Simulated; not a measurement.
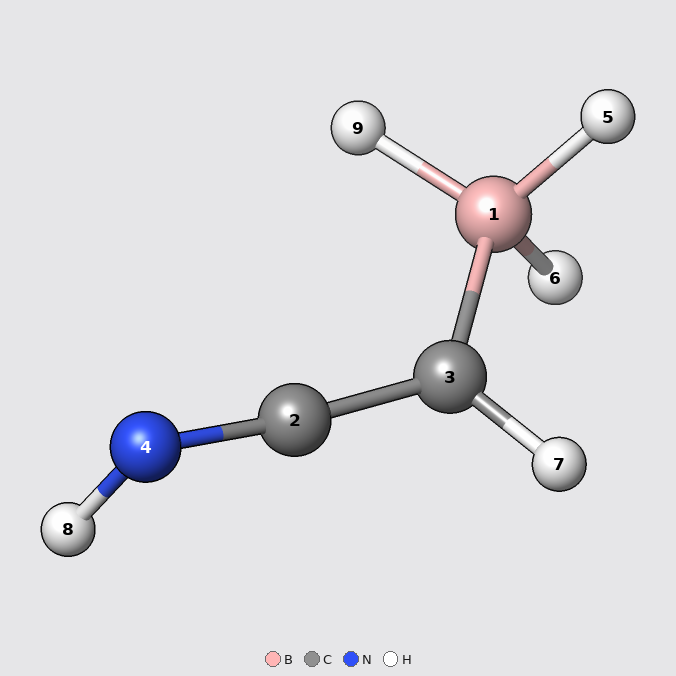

Numbered structure. The species has charge −1 and is a spin singlet. The computed structure is the end point of a PBE-D4/def2-SVPD optimisation. No frequency run is at hand to confirm it as a minimum.

List the bonds and their lengths.

```csv
bond,length (Å)
B1–C3,1.645
B1–H5,1.252
B1–H6,1.252
B1–H9,1.245
C2–C3,1.316
C2–N4,1.262
C3–H7,1.108
N4–H8,1.035
```

The calculation behind this (9 atoms in its input) took 48 s of wall time on 2 threads of Arm Neoverse V1. The host was shared, so the time is rough. The program was a development build.
